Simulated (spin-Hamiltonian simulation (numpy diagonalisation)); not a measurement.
# Muonium with an anisotropic coupling

Computed from the exact levels of a muon and an electron spin that couple to one another. The muon's hyperfine coupling is 4.82 MHz along its axis and 2.39 MHz across it; the field makes 70.5° with the axis. In the right-hand plot larger points have a larger amplitude, and those under 0.02 are left out.

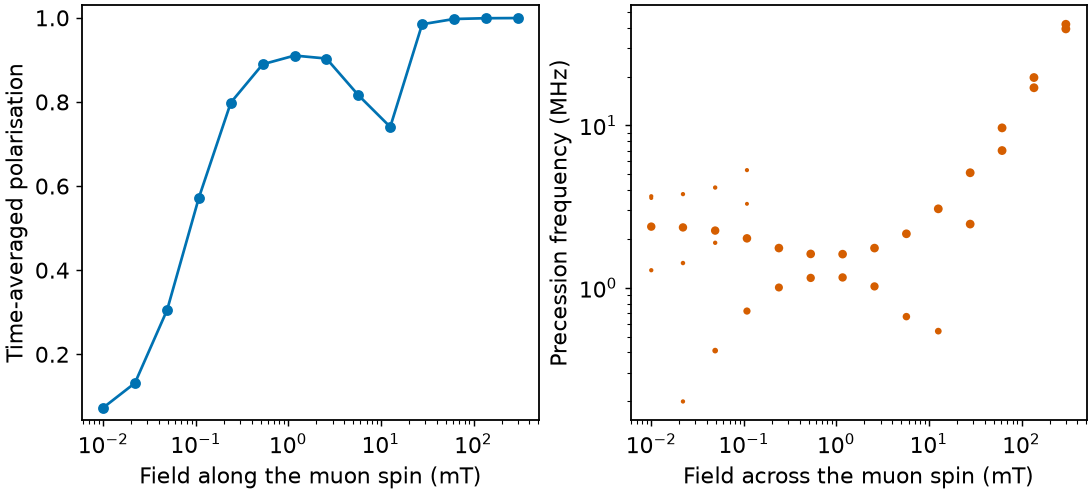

At the lowest field the muon keeps 7 % of its polarisation on average; at 300 mT along its spin it keeps 100 %. The field decouples it from the electron. At 300 mT across the spin two frequencies remain, 39.333 and 41.994 MHz. Their difference, 2.661 MHz, is the coupling for this field direction, |A∥ cos²θ + A⊥ sin²θ|.
